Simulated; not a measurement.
# CaBW: the cost of one run

Method: DFT PBE, scalar-relativistic, plane waves, PAW.

### Step 1. The starting structure

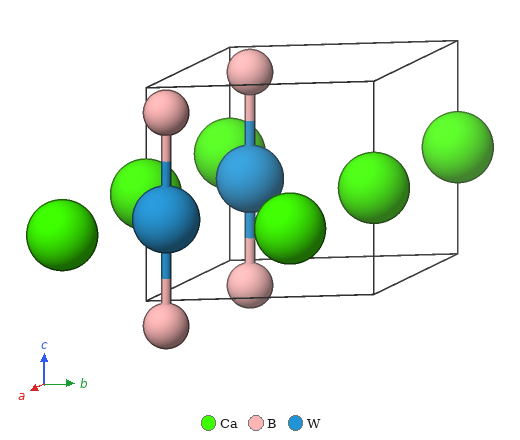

The starting structure, seen slightly off an axis (calcium green, boron pink, tungsten blue). 2×1×1 cells are drawn. Atoms on the faces are drawn again on the opposite ones.

As a file:

```
CELL_PARAMETERS angstrom
4.31426 0.00000 0.00000
-2.15713 3.73626 0.00000
0.00000 0.00000 4.06399
ATOMIC_POSITIONS crystal
Ca 0.00000 0.00000 0.50000
B 0.66667 0.33333 0.00000
W 0.66667 0.33333 0.50000
```

A structure generator made this guess: species swapped into a database cell of LiNiN (P-6m2, No. 187), with Ca on the Li sites, B on the Ni sites and W on the N sites. Lengths come from tabulated atomic sizes and are only a guess.

### Step 2. Probe: one point on a coarse mesh

File input.yaml:

```yaml
crystal:
  lattice:
    - [4.31425695, 0.0, 0.0]
    - [-2.15712848, 3.73625612, 0.0]
    - [0.0, 0.0, 4.06399036]
  atoms:
    - { symbol: Ca, position: [0.0, 0.0, 0.5] }
    - { symbol: B, position: [0.66666667, 0.33333333, 0.0] }
    - { symbol: W, position: [0.66666667, 0.33333333, 0.5] }
basis:
  ecutwfc: 420
kpoints:
  mp_grid: { grid: [6, 6, 4] }
hamiltonian:
  xc: pbe
scf:
  occupations: { method: gaussian, width: 0.1 }
  lower_state_search: "off"
output:
  forces: true
  stress: true
  eigenvalues: true
```

The run is started by

```console
$ dft run input.yaml --threads 1 --pin off --max-ram 2560MiB --backend cpu --events-out ev --progress --plain --runs-dir out
```

**Question.** How long does this run take on 1 thread of Intel Xeon 6975P-C (Granite Rapids), shared host, and how much memory does it need?

About 1.4 s, with a peak of 0.43 GiB.
